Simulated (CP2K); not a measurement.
# CO (SMILES [C-]#[O+]): Pade/SZV-MOLOPT-SR-GTH (core potential)

What is the energy change on altering one bond length of CO at Pade/SZV-MOLOPT-SR-GTH (core potential)? 

The results are computed with CP2K 2026.2.

8 further runs of the same task are left out: 8 that didn't finish.

### 1 Starting point

CO: 2 atoms, total charge 0, spin state singlet. As SMILES, `[C-]#[O+]`. Geometry: relaxed at PBE0-D4/def2-TZVP.

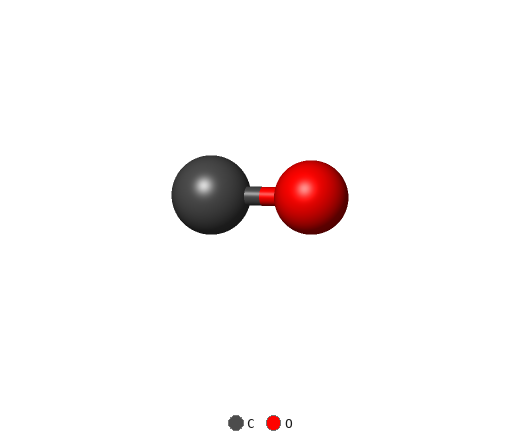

Viewed from a chosen angle; carbon dark grey, oxygen red.

### 2 The energy at Pade/SZV-MOLOPT-SR-GTH (core potential)

Input file run.inp:

```
&GLOBAL
   PROJECT_NAME run
   RUN_TYPE ENERGY
   PRINT_LEVEL MEDIUM
&END GLOBAL

&FORCE_EVAL
   METHOD QS
   &DFT
      BASIS_SET_FILE_NAME BASIS_MOLOPT
      POTENTIAL_FILE_NAME GTH_POTENTIALS
      ! Quickstep
      &QS
         METHOD GPW
         EPS_DEFAULT 1.0E-10
      &END QS
      ! plane-wave cutoff in Ry
      &MGRID
         CUTOFF 400
         REL_CUTOFF 50
         NGRIDS 4
      &END MGRID
      ! cluster boundary conditions
      &POISSON
         PERIODIC NONE
         POISSON_SOLVER MULTIPOLE
      &END POISSON
      &SCF
         SCF_GUESS ATOMIC
         EPS_SCF 1.0E-06
         MAX_SCF 30
         &OT
            MINIMIZER DIIS
            PRECONDITIONER FULL_ALL
         &END OT
         &OUTER_SCF
            EPS_SCF 1.0E-06
            MAX_SCF 5
         &END OUTER_SCF
      &END SCF
      &XC
         &XC_FUNCTIONAL PADE
         &END XC_FUNCTIONAL
      &END XC
      &PRINT
         &MOMENTS
            PERIODIC F
            REFERENCE COM
            MAX_MOMENT 1
         &END MOMENTS
         &MO_CUBES
            NLUMO 3
            NHOMO -1
            WRITE_CUBE F
         &END MO_CUBES
         &HIRSHFELD OFF
         &END HIRSHFELD
      &END PRINT
   &END DFT
   &SUBSYS
      &CELL
         ABC 8 7.3 7.5
         PERIODIC NONE
      &END CELL
      &COORD
         C      4.479900     3.494900     3.997200
         O      3.520100     3.805100     3.502800
      &END COORD
      &KIND C
         BASIS_SET SZV-MOLOPT-SR-GTH-q4
         POTENTIAL GTH-PADE-q4
      &END KIND
      &KIND O
         BASIS_SET SZV-MOLOPT-SR-GTH-q6
         POTENTIAL GTH-PADE-q6
      &END KIND
   &END SUBSYS
&END FORCE_EVAL
```

Launch:

```console
OMP_NUM_THREADS=1 cp2k.psmp run.inp > run.out
```

The program printed:

```text
CP2K| version string:                                       CP2K version 2026.2
[...]
 GLOBAL| Method name                                                        CP2K
[...]
 GLOBAL| Run type                                                         ENERGY
[...]
 DFT| Spin restricted Kohn-Sham (RKS) calculation                            RKS
 DFT| Multiplicity                                                             1
[...]
 DFT| Charge                                                                   0
[...]
 FUNCTIONAL| PADE:
 QS| Method:                                                                 GPW
[...]
 QS| Density cutoff [a.u.]:                                                200.0
[...]
 QS| Relative density cutoff [a.u.]:                                        25.0
[...]
                             - Atoms:                                          2
[...]
                             - Spherical basis functions:                      8
[...]
 Number of electrons:                                                         10
[...]
     1 OT DIIS     0.15E+00    0.2     0.68751444       -20.4983072158 -2.05E+01
[...]
     6 OT DIIS     0.15E+00    0.3     0.00000014       -21.4131099219 -1.83E-11
  *** SCF run converged in     6 steps ***
[...]
  Overlap energy of the core charge distribution:               0.00000787637108
  Self energy of the core charge distribution:                -53.95094112553215
  Core Hamiltonian energy:                                     15.38816868088366
  Hartree energy:                                              22.11627021018644
  Exchange-correlation energy:                                 -4.96661556378825
  Total energy:                                               -21.41310992187923
[...]
                     Mulliken Population Analysis
 #  Atom  Element  Kind  Atomic population                           Net charge
       1     C        1          3.636542                              0.363458
       2     O        2          6.363458                             -0.363458
 # Total charge                             10.000000                 -0.000000
[...]
  Dipole moment [Debye]
    X=  0.4128648E+00 Y= -0.1332112E+00 Z=  0.2123544E+00  Total=      0.4830082
[...]
 HOMO - LUMO gap [eV] :    4.753524
 ENERGY| Total FORCE_EVAL ( QS ) energy [hartree]            -21.413109921879233
[...]
```

Wall time 23 s (1 thread of Intel Xeon Platinum 8259CL at 2.50GHz (Skylake/Cascade Lake), shared host); peak memory 0.46 GiB.

### 3 The distorted shape

Input file molecule.inp:

```
&GLOBAL
 PROJECT molecule
 RUN_TYPE ENERGY
 PRINT_LEVEL MEDIUM
&END GLOBAL

&FORCE_EVAL
 METHOD Quickstep
 &DFT
  BASIS_SET_FILE_NAME BASIS_MOLOPT
  POTENTIAL_FILE_NAME GTH_POTENTIALS
  # Quickstep
  &QS
   METHOD GPW
   EPS_DEFAULT 1.0E-10
  &END QS
  &MGRID
   CUTOFF 400
   REL_CUTOFF 50
   NGRIDS 4
  &END MGRID
  # cluster boundary conditions
  &POISSON
   PERIODIC NONE
   POISSON_SOLVER MULTIPOLE
  &END POISSON
  &SCF
   SCF_GUESS ATOMIC
   EPS_SCF 1.0E-06
   MAX_SCF 40
   &OT
    MINIMIZER CG
    PRECONDITIONER FULL_SINGLE_INVERSE
   &END OT
   &OUTER_SCF
    EPS_SCF 1.0E-06
    MAX_SCF 10
   &END OUTER_SCF
  &END SCF
  # functional
  &XC
   &XC_FUNCTIONAL PADE
   &END XC_FUNCTIONAL
  &END XC
  # extra output
  &PRINT
   &MOMENTS
    PERIODIC F
    REFERENCE COM
    MAX_MOMENT 1
   &END MOMENTS
   &MO_CUBES
    NLUMO 3
    NHOMO -1
    WRITE_CUBE F
   &END MO_CUBES
   &HIRSHFELD OFF
   &END HIRSHFELD
  &END PRINT
 &END DFT
 &SUBSYS
  # box in angstrom
  &CELL
   ABC 8.7 7.6 7.9
   PERIODIC NONE
  &END CELL
  &COORD
   C      1.247744    -0.403261     0.642722
   O     -0.479900     0.155100    -0.247200
  &END COORD
  &TOPOLOGY
   &CENTER_COORDINATES
   &END CENTER_COORDINATES
  &END TOPOLOGY
  &KIND C
   BASIS_SET SZV-MOLOPT-SR-GTH-q4
   POTENTIAL GTH-PADE-q4
  &END KIND
  &KIND O
   BASIS_SET SZV-MOLOPT-SR-GTH-q6
   POTENTIAL GTH-PADE-q6
  &END KIND
 &END SUBSYS
&END FORCE_EVAL
```

Launch:

```console
OMP_NUM_THREADS=1 cp2k.psmp -i molecule.inp > molecule.out 2>&1
```

The program printed:

```text
CP2K| version string:                                       CP2K version 2026.2
[...]
 GLOBAL| Method name                                                        CP2K
[...]
 GLOBAL| Run type                                                         ENERGY
[...]
 DFT| Spin restricted Kohn-Sham (RKS) calculation                            RKS
 DFT| Multiplicity                                                             1
[...]
 DFT| Charge                                                                   0
[...]
 FUNCTIONAL| PADE:
 QS| Method:                                                                 GPW
[...]
 QS| Density cutoff [a.u.]:                                                200.0
[...]
 QS| Relative density cutoff [a.u.]:                                        25.0
[...]
                             - Atoms:                                          2
[...]
                             - Spherical basis functions:                      8
[...]
 Number of electrons:                                                         10
[...]
     1 OT CG       0.80E-01    0.3     0.37369274       -20.7129740215 -2.07E+01
[...]
    10 OT CG       0.12E+00    0.4     0.00000051       -21.2375516841 -4.64E-12
  *** SCF run converged in    10 steps ***
[...]
  Overlap energy of the core charge distribution:               0.00000000000000
  Self energy of the core charge distribution:                -53.95094112553215
  Core Hamiltonian energy:                                     15.29476087791895
  Hartree energy:                                              22.16195450638590
  Exchange-correlation energy:                                 -4.74332594288228
  Total energy:                                               -21.23755168410958
[...]
                     Mulliken Population Analysis
 #  Atom  Element  Kind  Atomic population                           Net charge
       1     C        1          3.667698                              0.332302
       2     O        2          6.332302                             -0.332302
 # Total charge                             10.000000                  0.000000
[...]
  Dipole moment [Debye]
    X=  0.2362415E+01 Y= -0.7648572E+00 Z=  0.1218296E+01  Total=      2.7659099
[...]
 HOMO - LUMO gap [eV] :    1.807810
 ENERGY| Total FORCE_EVAL ( QS ) energy [hartree]            -21.237551684109576
[...]
```

It took 35 s on 1 thread of Intel Xeon Platinum 8259CL at 2.50GHz (Skylake/Cascade Lake), shared host; peak memory 0.5 GiB.

### 4 Outcome

Level: Pade/SZV-MOLOPT-SR-GTH (core potential).

| quantity | value |
| --- | --- |
| first shape: total energy | -21.41311 Eh |
| first shape: dipole moment | 0.48 D |
| first shape: HOMO energy | -6.62 eV |
| first shape: LUMO energy | -1.86 eV |
| first shape: HOMO–LUMO gap | 4.75 eV |
| distorted shape: total energy | -21.23755 Eh |
| distorted shape: dipole moment | 2.77 D |
| distorted shape: HOMO energy | -6.14 eV |
| distorted shape: LUMO energy | -4.33 eV |
| distorted shape: HOMO–LUMO gap | 1.81 eV |
| energy change with the C1–O2 bond stretched from 1.123 to 2.022 Å | 4.777 eV |

With the C1–O2 bond stretched from 1.123 to 2.022 Å the energy rises by 4.78 eV (110 kcal/mol). The first shape isn't relaxed at this level, so the change isn't measured from a minimum. A restricted reference can't describe the breaking bond well at this length. The minimal basis adds a large error of its own.
